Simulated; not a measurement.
## 1T-HfSSe monolayer in a perpendicular field

Wanted: the out-of-plane response of the 1T-HfSSe monolayer. A positive field points along +c.

Calculated with an electronic-structure code; plane-wave DFT, PBE-D3(BJ), built-in PAW, in the first sound run; inputs show where later runs differ.

## 1. Set-up

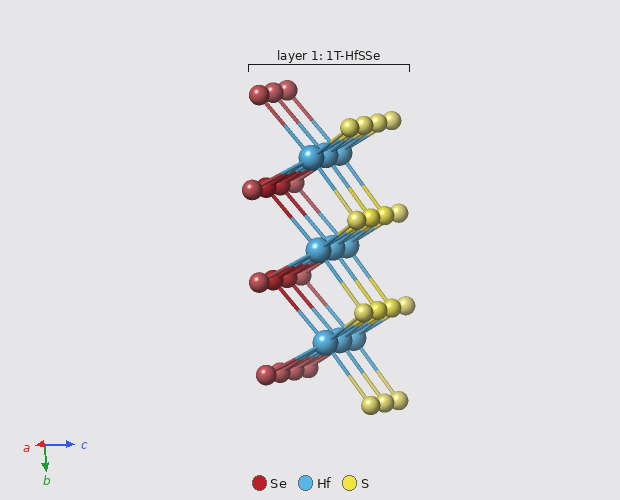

The cell as given, from the side, with the c axis across the page (selenium red, hafnium blue, sulfur yellow). 2×2×1 cells are drawn. Some periodic images of atoms are drawn too.

The cell holds 3 atoms: 1 Se, 1 Hf and 1 S. Cell: a = 3.700 Å, b = 3.700 Å, c = 37.762 Å, α = 90.0°, β = 90.0°, γ = 120.0°. Vacuum lies along c.

## 2. Relaxation

The starting cell is a guess, so the in-plane lattice and the atoms are relaxed first, with the slab cut off from its images along the normal.

input.yaml

```yaml
crystal:
  lattice:
    - [3.7, 0.0, 0.0]
    - [-1.85, 3.204293994, 0.0]
    - [0.0, 0.0, 37.7621215742]
  atoms:
    - { symbol: Se, position: [0.6666666667, 0.3333333333, 0.4554828829] }
    - { symbol: Hf, position: [0.0, 0.0, 0.5032135892] }
    - { symbol: S, position: [0.3333333333, 0.6666666667, 0.5445171171] }
  periodic: [true, true, false]
kpoints:
  mp_grid: { grid: [12, 12, 1] }
hamiltonian:
  xc: pbe
  dispersion: d3bj
scf:
  occupations: { method: fermi_dirac, width: 0.05 }
  convergence: { dr2_threshold: 1.0e-09 }
relax:
  f_tol: 0.004
  max_steps: 90
  cell: {}
output:
  write_potential: true
  write_density: true
  volumetric_format: npy
```

Started as:

```
$ dft run input.yaml --threads 4 --pin off --max-ram 6144MiB --backend cpu --events-out ev --progress --plain --runs-dir out
```

Numbers of over 12 decimals in the logs are rounded to 6 here.

The log of the run:

```text
Warning: relax.cell: scf.convergence.dr2_threshold = 1e-9 eV is looser than the 1.68023650861e-10 eV advised for a relaxation that steers and ends on the stress (1e-10 eV for each atom of the cell: 3, times the square of relax.cell.stress_2d_tol = 0.05 N/m over 13.4 Å (the atoms' height at the walk's start and 5 Å past either face), 3.742e-2 GPa, over a crystal's default 0.05). What an SCF threshold leaves in a stress goes as its square root, and in the free energy as the threshold itself, and one threshold admits the most on a small cell: [figures from the program's tests cut] Set scf.convergence.dr2_threshold to 1.68023650861e-10 eV or tighter. [rest of the remark cut]
Engine: dft, x86_64-unknown-linux-gnu
Pseudopotentials: kind: paw
Pseudopotential: Se, paw, valence charge 16, recommended cutoff 420 eV (normal), Se.paw
Pseudopotential: Hf, paw, valence charge 26, recommended cutoff 420 eV (normal), Hf.paw
Pseudopotential: S, paw, valence charge 6, recommended cutoff 420 eV (normal), S.paw
Functional definition: PBE
  parameter kappa = 0.804
  parameter beta = 0.066725
  exchange = pbe_x(kappa = kappa, mu = beta*pi^2/3)
  correlation = pbe_c(beta = beta)
Crystal: 3 atoms, lattice volume = 447.703 Å³
Basis set: ecut = 420 eV, 8755 PW (Γ), exchange–correlation on 50×50×512 points (8 copies of the dense FFT grid, shifted against one another)
Bands: 29, of which v1, the nominal top of the filled ones, is band 24 counted from 1 (23 counted from 0)
Symmetry: 6 space group operations
Space group: P3m1 (ITA 156), of the structure as read, at distance tolerance 7.7e-5 Å
k-points: 19 of 144 (time reversal used)
Non-local potential: Se, projectors of the file, l = 0: 2, l = 1: 2, l = 2: 3, l = 3: 1
Non-local potential: Hf, projectors of the file, l = 0: 3, l = 1: 2, l = 2: 2, l = 3: 3
Non-local potential: S, projectors of the file, l = 0: 2, l = 1: 2, l = 2: 2
PAW form: soft (Blöchl's): semilocal exchange-correlation on the pseudo side does not see the compensation charge
PAW one-centre angular grid: Se, 590 points (default); XC on 64 Gauss nodes
PAW one-centre angular grid: Hf, 590 points (default); XC on 64 Gauss nodes
PAW one-centre angular grid: S, 110 points (default); XC on 64 Gauss nodes
Initial density: superposition of atomic densities (neutral atoms: chi_scale 0, normalization atom), corrected by the library's trained network
Initial wavefunctions: pseudopotential atomic-orbital guess
Functional: x = pbe(κ = 0.804, μ = 0.219515), c = pbe(β = 0.066725)
SCF iter   1: F=—  HF=-22097.272966 eV  |F-HF|=—  |Δ(HF+E_count)|=         —  Δρ=1.11e-3  dr2=6.32e-2  ethr=1.77e-3  ⟨swp⟩=12.5  Hψ=3364  notcnv=0
preconditioner: auto → Resta (q_TF=auto, 1.880 Å⁻¹)  ε∞=1.7  [insulator: Δε(μ)=0.401 eV  Ē_g=11.758 eV  σ=0.050 eV  W_gap=0.96  n_scr=22 (ndim 8)  ℏωp=9.6 eV  f_vac=0.815  D(μ)=0.03/eV (n_scr^D=0)  ε∞_Penn≈1.7  vacuum switching on, ρ_ref=1.0e-2 e/Å³]
SCF iter   2: F=—  HF=-22097.294988 eV  |F-HF|=—  |Δ(HF+E_count)|=   2.20e-2  Δρ=2.49e-3  dr2=3.14e-1  ethr=1.32e-4  ⟨swp⟩=4.6  Hψ=1365  notcnv=0  defer=3
preconditioner: auto → LDOS  [insulator: Δε(μ)=0.215 eV  Ē_g=11.761 eV  σ=0.050 eV  W_gap=0.77  n_scr=22 (ndim 8)  ℏωp=9.6 eV  f_vac=0.815  D(μ)=0.17/eV (n_scr^D=2)  ε∞_Penn≈1.7  β→1.0]
SCF iter   3: F=—  HF=-22097.266824 eV  |F-HF|=—  |Δ(HF+E_count)|=   2.82e-2  Δρ=3.67e-4  dr2=1.38e-3  ethr=1.32e-4  ⟨swp⟩=3.6  Hψ=896  notcnv=0  defer=3
SCF iter   4: F=—  HF=-22097.266424 eV  |F-HF|=—  |Δ(HF+E_count)|=   4.00e-4  Δρ=1.13e-4  dr2=1.34e-4  ethr=2.88e-6  ⟨swp⟩=3.3  Hψ=1196  notcnv=0  defer=3
SCF iter   5: F=—  HF=-22097.266451 eV  |F-HF|=—  |Δ(HF+E_count)|=   2.70e-5  Δρ=6.48e-5  dr2=7.42e-5  ethr=2.78e-7  ⟨swp⟩=3.3  Hψ=1048  notcnv=0  defer=3
SCF iter   6: F=—  HF=-22097.266423 eV  |F-HF|=—  |Δ(HF+E_count)|=   2.82e-5  Δρ=1.28e-5  dr2=8.98e-7  ethr=1.55e-7  ⟨swp⟩=2.5  Hψ=718  notcnv=0  defer=3
SCF iter   7: F=—  HF=-22097.266510 eV  |F-HF|=—  |Δ(HF+E_count)|=   8.73e-5  Δρ=3.98e-6  dr2=1.37e-7  ethr=1.87e-9  ⟨swp⟩=3.5  Hψ=1268  notcnv=0  defer=3
SCF iter   8: F=—  HF=-22097.266510 eV  |F-HF|=—  |Δ(HF+E_count)|=   8.33e-8  Δρ=1.57e-6  dr2=1.78e-8  ethr=2.86e-10  ⟨swp⟩=3.4  Hψ=1216  notcnv=0  defer=3
SCF iter   9: F=—  HF=-22097.266510 eV  |F-HF|=—  |Δ(HF+E_count)|=   7.87e-9  Δρ=5.94e-7  dr2=1.55e-9  ethr=3.70e-11  ⟨swp⟩=2.8  Hψ=1079  notcnv=0  defer=3
SCF iter  10: F=-22097.266510 eV  HF=-22097.266510 eV  |F-HF|=3.12e-9  |Δ(HF+E_count)|=   1.38e-8  Δρ=1.38e-7  dr2=6.59e-11  ethr=2.08e-12  ⟨swp⟩=11.5  Hψ=4112  notcnv=0
SCF 1 converged in 10 iterations: F = -22097.266510 eV  dr2 = 6.59e-11
  greatest PAW one-centre occupation: 1.000 electrons in one spin orbital (limit 2), on the Se atom at site 0 (counted from 0), in its partial waves of l = 2
relax step   1: F+E_penalty+E_count = -22097.26650991 eV  Δ(F+E_penalty+E_count) = +0.000e0 eV  max|allowed force component| = 1.798e0 eV/Å  Δτ_max = 0.0000 Å  P = -3.891 N/m  Ω = 447.703 Å³  fix = [c, alpha, beta]  reactions: c -0.000 N/m  (10 SCF iters, accepted)
Crystal: 3 atoms, lattice volume = 444.465 Å³
Basis set: ecut = 420 eV, 8707 PW (Γ), exchange–correlation on 50×50×512 points (8 copies of the dense FFT grid, shifted against one another)
Initial density: handed on by an earlier stage of this run
Initial wavefunctions: those handed on with the density
iter 1 solved again at ethr=5.54e-4 eV; its pass at ethr=3.10e-3 eV (dr2=2.66e-1 eV) is discarded
SCF iter   1: F=—  HF=-22097.639839 eV  |F-HF|=—  |Δ(HF+E_count)|=         —  Δρ=4.23e-3  dr2=2.85e-1  ethr=5.54e-4  ⟨swp⟩=2.0  Hψ=3893  notcnv=0
preconditioner: auto → Resta (q_TF=auto, 1.883 Å⁻¹)  ε∞=1.6  [insulator: Δε(μ)=0.714 eV  Ē_g=12.070 eV  σ=0.050 eV  W_gap=1.00  n_scr=22 (ndim 8)  ℏωp=9.6 eV  f_vac=0.825  D(μ)=0.00/eV (n_scr^D=0)  ε∞_Penn≈1.6  vacuum switching on, ρ_ref=1.1e-2 e/Å³]
SCF iter   2: F=—  HF=-22097.602973 eV  |F-HF|=—  |Δ(HF+E_count)|=   3.69e-2  Δρ=2.72e-3  dr2=1.03e-1  ethr=5.54e-4  ⟨swp⟩=4.3  Hψ=1038  notcnv=0
SCF iter   3: F=—  HF=-22097.580566 eV  |F-HF|=—  |Δ(HF+E_count)|=   2.24e-2  Δρ=1.02e-3  dr2=7.92e-3  ethr=2.15e-4  ⟨swp⟩=3.8  Hψ=1162  notcnv=0  defer=2
SCF iter   4: F=—  HF=-22097.581231 eV  |F-HF|=—  |Δ(HF+E_count)|=   6.65e-4  Δρ=7.12e-4  dr2=1.37e-2  ethr=1.65e-5  ⟨swp⟩=3.4  Hψ=1201  notcnv=0  defer=3
SCF iter   5: F=—  HF=-22097.579726 eV  |F-HF|=—  |Δ(HF+E_count)|=   1.51e-3  Δρ=2.07e-4  dr2=1.65e-4  ethr=1.65e-5  ⟨swp⟩=2.2  Hψ=766  notcnv=0  defer=6
SCF iter   6: F=—  HF=-22097.579795 eV  |F-HF|=—  |Δ(HF+E_count)|=   6.96e-5  Δρ=7.18e-5  dr2=2.08e-5  ethr=3.43e-7  ⟨swp⟩=3.3  Hψ=1229  notcnv=0  defer=6
[...]
iter 1 solved again at ethr=1.05e-5 eV; its pass at ethr=3.10e-3 eV (dr2=5.03e-3 eV) is discarded
SCF iter   1: F=—  HF=-22097.588077 eV  |F-HF|=—  |Δ(HF+E_count)|=         —  Δρ=5.93e-4  dr2=4.72e-3  ethr=1.05e-5  ⟨swp⟩=3.0  Hψ=3258  notcnv=0
preconditioner: auto → Resta (q_TF=auto, 1.884 Å⁻¹)  ε∞=1.6  [insulator: Δε(μ)=0.767 eV  Ē_g=12.018 eV  σ=0.050 eV  W_gap=1.00  n_scr=22 (ndim 8)  ℏωp=9.7 eV  f_vac=0.822  D(μ)=0.00/eV (n_scr^D=0)  ε∞_Penn≈1.6  vacuum switching on, ρ_ref=1.0e-2 e/Å³]
SCF iter   2: F=—  HF=-22097.587580 eV  |F-HF|=—  |Δ(HF+E_count)|=   4.96e-4  Δρ=3.99e-4  dr2=2.81e-3  ethr=9.83e-6  ⟨swp⟩=2.9  Hψ=897  notcnv=0
SCF iter   3: F=—  HF=-22097.587157 eV  |F-HF|=—  |Δ(HF+E_count)|=   4.23e-4  Δρ=1.85e-4  dr2=5.05e-4  ethr=5.85e-6  ⟨swp⟩=2.9  Hψ=1012  notcnv=0
SCF iter   4: F=—  HF=-22097.587111 eV  |F-HF|=—  |Δ(HF+E_count)|=   4.64e-5  Δρ=1.20e-4  dr2=1.55e-4  ethr=1.05e-6  ⟨swp⟩=2.7  Hψ=696  notcnv=0
SCF iter   5: F=—  HF=-22097.587099 eV  |F-HF|=—  |Δ(HF+E_count)|=   1.13e-5  Δρ=4.72e-5  dr2=1.47e-5  ethr=3.23e-7  ⟨swp⟩=2.9  Hψ=876  notcnv=0
SCF iter   6: F=—  HF=-22097.587100 eV  |F-HF|=—  |Δ(HF+E_count)|=   1.03e-6  Δρ=1.49e-5  dr2=8.68e-7  ethr=3.06e-8  ⟨swp⟩=2.6  Hψ=962  notcnv=0
SCF iter   7: F=—  HF=-22097.587184 eV  |F-HF|=—  |Δ(HF+E_count)|=   8.38e-5  Δρ=3.03e-6  dr2=2.60e-8  ethr=1.81e-9  ⟨swp⟩=3.0  Hψ=1075  notcnv=0
SCF iter   8: F=—  HF=-22097.587184 eV  |F-HF|=—  |Δ(HF+E_count)|=   2.83e-8  Δρ=1.48e-6  dr2=6.49e-9  ethr=5.41e-11  ⟨swp⟩=3.2  Hψ=1312  notcnv=0
SCF iter   9: F=—  HF=-22097.587184 eV  |F-HF|=—  |Δ(HF+E_count)|=   8.55e-9  Δρ=5.15e-7  dr2=9.69e-10  ethr=2.08e-12  ⟨swp⟩=10.1  Hψ=4877  notcnv=0
SCF iter  10: F=-22097.587184 eV  HF=-22097.587184 eV  |F-HF|=1.13e-10  |Δ(HF+E_count)|=  7.17e-10  Δρ=9.30e-8  dr2=4.21e-11  ethr=2.02e-12  ⟨swp⟩=9.4  Hψ=3730  notcnv=0
SCF 3 converged in 10 iterations: F = -22097.587184 eV  dr2 = 4.21e-11
relax step   3: F+E_penalty+E_count = -22097.58718414 eV  Δ(F+E_penalty+E_count) = -7.302e-3 eV  max|allowed force component| = 2.695e-2 eV/Å  Δτ_max = 0.0303 Å  P = -0.226 N/m  Ω = 443.196 Å³  energy of the carried Pulay correction = +8.763e-5 eV  fix = [c, alpha, beta]  reactions: c -0.000 N/m  (10 SCF iters, accepted)
[...]
relax step   4: F+E_penalty+E_count = -22097.58747571 eV  Δ(F+E_penalty+E_count) = -2.916e-4 eV  max|allowed force component| = 5.779e-3 eV/Å  Δτ_max = 0.0002 Å  P = -0.054 N/m  Ω = 442.030 Å³  energy of the carried Pulay correction = +1.104e-4 eV  fix = [c, alpha, beta]  reactions: c -0.000 N/m  (8 SCF iters, accepted)
[...]
relax step   5: F+E_penalty+E_count = -22097.58750593 eV  Δ(F+E_penalty+E_count) = -3.022e-5 eV  max|allowed force component| = 2.119e-3 eV/Å  Δτ_max = 0.0007 Å  P = -0.000 N/m  Ω = 441.561 Å³  energy of the carried Pulay correction = +1.196e-4 eV  fix = [c, alpha, beta]  reactions: c -0.000 N/m  (7 SCF iters, accepted)
Initial wavefunctions: pseudopotential atomic-orbital guess (no wavefunctions were taken with the density)
iter 1 solved again at ethr=4.10e-7 eV; its pass at ethr=3.10e-3 eV (dr2=1.97e-4 eV) is discarded
SCF iter   1: F=—  HF=-22097.587276 eV  |F-HF|=—  |Δ(HF+E_count)|=         —  Δρ=5.65e-6  dr2=3.91e-8  ethr=4.10e-7  ⟨swp⟩=5.7  Hψ=5827  notcnv=0
eigensolver tolerance schedule: the retry pair's looser diagonalisation over-reported the residual by 5029.83 of it (diagonalisation noise at 1.98 of the residual, at the tolerance the schedule requests for it); recorded, not acted on — ethr = c·dr2/N_el stays at c = 1.0e-1
preconditioner: auto → Resta (q_TF=auto, 1.885 Å⁻¹)  ε∞=1.6  [insulator: Δε(μ)=0.727 eV  Ē_g=12.028 eV  σ=0.050 eV  W_gap=1.00  n_scr=22 (ndim 8)  ℏωp=9.7 eV  f_vac=0.823  D(μ)=0.00/eV (n_scr^D=0)  ε∞_Penn≈1.6  vacuum switching on, ρ_ref=1.0e-2 e/Å³]
SCF iter   2: F=—  HF=-22097.587361 eV  |F-HF|=—  |Δ(HF+E_count)|=   8.56e-5  Δρ=3.06e-6  dr2=3.04e-8  ethr=8.15e-11  ⟨swp⟩=5.2  Hψ=2002  notcnv=0
SCF iter   3: F=—  HF=-22097.587361 eV  |F-HF|=—  |Δ(HF+E_count)|=  6.88e-10  Δρ=1.62e-6  dr2=5.52e-9  ethr=6.33e-11  ⟨swp⟩=2.8  Hψ=924  notcnv=0
SCF iter   4: F=—  HF=-22097.587361 eV  |F-HF|=—  |Δ(HF+E_count)|=   4.04e-9  Δρ=8.20e-7  dr2=1.09e-8  ethr=1.15e-11  ⟨swp⟩=3.1  Hψ=1031  notcnv=0
SCF iter   5: F=-22097.587361 eV  HF=-22097.587361 eV  |F-HF|=6.98e-10  |Δ(HF+E_count)|=  5.31e-10  Δρ=4.06e-7  dr2=4.05e-10  ethr=2.08e-12  ⟨swp⟩=13.9  Hψ=5106  notcnv=0
SCF 6 converged in 5 iterations: F = -22097.587361 eV  dr2 = 4.05e-10
relax step   6: F+E_penalty+E_count = -22097.58736146 eV  Δ(F+E_penalty+E_count) = +1.445e-4 eV  max|allowed force component| = 2.056e-3 eV/Å  Δτ_max = 0.0000 Å  P = +0.002 N/m  Ω = 441.561 Å³  fix = [c, alpha, beta]  reactions: c +0.000 N/m  stress off target by 1.96e-3 N/m on what of the cell is left free  SCF on the basis re-selected at this cell (its energy is not comparable with the rows above)  (5 SCF iters)
basis re-selected at this cell: Δ(F+E_penalty+E_count) = +1.445e-4 eV, ΔP = +0.002 N/m vs the last step (what re-selecting the basis moved, of the pressure what is left beyond the Pulay correction that the steps carried, after the strain that the cell walked since its last selection, with what the two solves' SCF thresholds leave and, on support functions, any second-order correction that the steps lacked; it is no m [...]
SCF converged after 5 iterations
Free energy (F): -22097.587361 eV
Harris-Foulkes:  -22097.587361 eV  (|F-HF|=6.98e-10)
Internal energy: -22097.587333 eV  (E = F + TS)
E sigma→0 (E₀):  -22097.587347 eV
Entropy (-TS):   -0.000028 eV (-0.009 meV/atom)
Fermi energy:    -5.376003 eV
--- Per-component energies (eV) ---
  E_band       = -1305.394225
  E_kinetic    = 646.138095
  E_local      = -153983.085273  (includes V_loc(G=0)·N_el)
  E_nonlocal   = -1811.727058
  E_hartree    = 76327.355251
  E_xc         = -501.177691
  E_vxc        = -451.485399  (∫ρ·V_xc dr)
  E_paw        = -9437.856490  (= ΣΔE_a)
  E_vpaw       = 1640.056652  (= ΣTr[D̂ρ^β])
  E_aug_tail   = -0.000582  (compensation charges beyond the density's cutoff)
  E_ewald      = 66663.490589
  E_disp       = -0.724175  (pairwise vdW)
  E_smearing   = -0.000028  (= −TS)
  E_closure    = 0.000000  (closes the sum)
  Σ components = -22097.587361   (vs F -22097.587361, Δ=0.00e0)
--- Forces (eV/Å), atoms counted from 1 ---
  atom   1  Se     0.00000000     0.00000000     0.00048469
  atom   2  Hf    -0.00000000    -0.00000000    -0.00205680
  atom   3  S      0.00000000    -0.00000000     0.00157027
  max |Σ_I F_I| component: 1.84e-6 eV/Å
--- 2D stress c σ (N/m, compression-positive) ---
        0.001958       0.000000       0.000000
        0.000000       0.001958       0.000000
        0.000000       0.000000       0.000000
  P = ½ c Tr σ = 0.0020 N/m
--- Band table (eV; the first three rows and the last of 19) ---
  k-point 0: bands = [... 20 lower, -8.5847, -7.0064, -5.7141, -5.7141, -4.1150, -4.1150, -3.5400, -1.1754, ... 1 higher]
  k-point 1: bands = [... 20 lower, -8.5513, -6.8487, -6.2905, -5.9438, -4.0907, -3.8425, -3.3430, -1.0761, ... 1 higher]
  k-point 2: bands = [... 20 lower, -8.4738, -7.4073, -6.5816, -6.3454, -4.2780, -3.3304, -2.9788, -1.4329, ... 1 higher]
  k-point 18: bands = [... 20 lower, -9.3037, -8.0407, -7.9247, -7.8324, -3.3596, -2.8134, -2.5628, -0.4969, ... 1 higher]
  the weakly bound empty levels are not read free of the cell's end (no_gap_told)
--- Relaxed structure (5 steps of the walk, 5 accepted, 1 SCFs on fresh bases) ---
  F+E_penalty+E_count = -22097.58736146 eV   max|allowed force component| = 2.056e-3 eV/Å   (the final SCF, on the basis selected at the relaxed cell)
  cell:  # Å, volume = 441.5614 Å³
    - [3.674532, 0.0, 0]
    - [-1.837266, 3.182238, 0]
    - [0, 0, 37.7621215742]
  atoms:
    - { symbol: Se, position: [0.666667, 0.333333, 0.459827] }
    - { symbol: Hf, position: [0, 0, 0.503139] }
    - { symbol: S, position: [0.333333, 0.666667, 0.540248] }
```

Run time: 40 s. Hardware: 4 threads of Intel Xeon Platinum 8175M at 2.50GHz (Skylake/Cascade Lake), shared host; peak memory 0.92 GiB.

Step by step:

```tsv
step	energy less that of the first step (eV)	largest force component (eV/Å)	volume (Å³)
1	0.0000	1.7984	447.70
2	-0.3134	0.3291	444.47
3	-0.3207	0.0269	443.20
4	-0.3210	0.0058	442.03
5	-0.3210	0.0021	441.56
6*	-0.3209	0.0021	441.56
```

Relaxation steps marked * repeat the geometry before them on a plane-wave basis chosen anew for their cell, so energy and pressure can jump there.

Forces are held to the 6 operations that the run works with; a distortion that breaks them can't arise in this run.

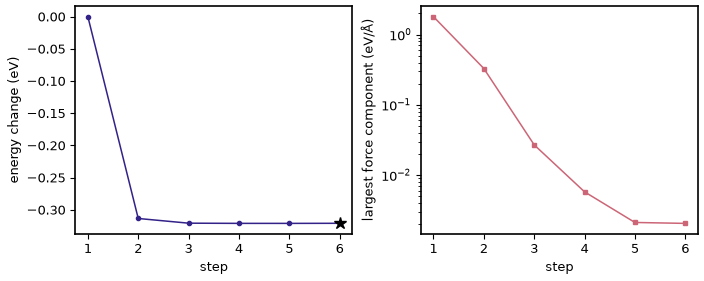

Energy and largest force along the relaxation. Stars mark steps on a basis chosen anew.

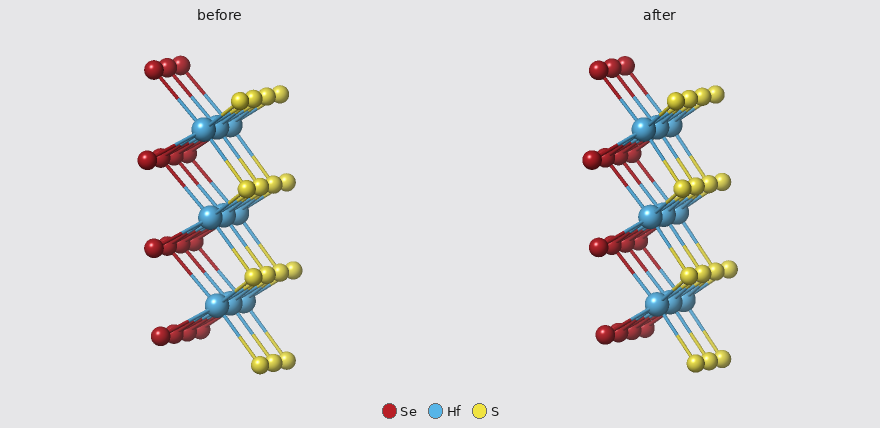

Before and after, at one scale.

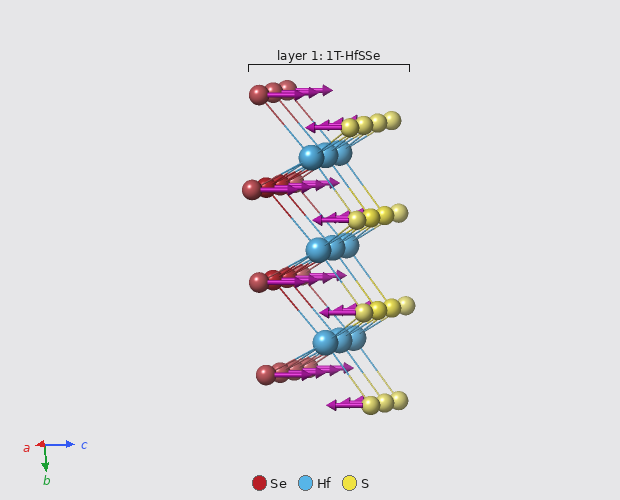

Displacements in the relaxation, exaggerated, measured against the changing cell; the longest in the cell stands for 0.16 Å. 2×2×1 cells are drawn. Some periodic images of atoms are drawn too.

```tsv
cell as run	before	after	change
a (Å)	3.700	3.675	-0.7 %
b (Å)	3.700	3.675	-0.7 %
```

The atoms that moved most (Å, along periodic axes as changes of fractional coordinates times the final cell, across vacuum about the mean position):

```tsv
atom	dx	dy	dz	length
Se1	0.000	0.000	0.164	0.164
S3	0.000	0.000	-0.161	0.161
```

The relaxed structure:

```xyz
3
Lattice="3.6745 0.0000 0.0000 -1.8373 3.1822 0.0000 0.0000 0.0000 37.7621" Properties=species:S:1:pos:R:3
Se    1.8373    1.0607   17.3640
Hf    0.0000    0.0000   18.9996
S     0.0000    2.1215   20.4009
```

The lattice constant a goes from 3.700 to 3.675 Å.

[end of part 1 of 3]

[Logs are printed without paths, hosts, clocks, repeated set-up lines and the standing remarks that a program may print on its own settings, such as how far it seeks lower states.]

[Hosts, paths, dates, database ids (printed as entryN), source tags and the programs' standing remarks are cut or masked in the printed files.]

[Maps of the electrostatic potential energy from the program leave out the sawtooth potential of an applied field or a dipole correction, so their vacuum need not be flat; planar profiles and work functions include it.]
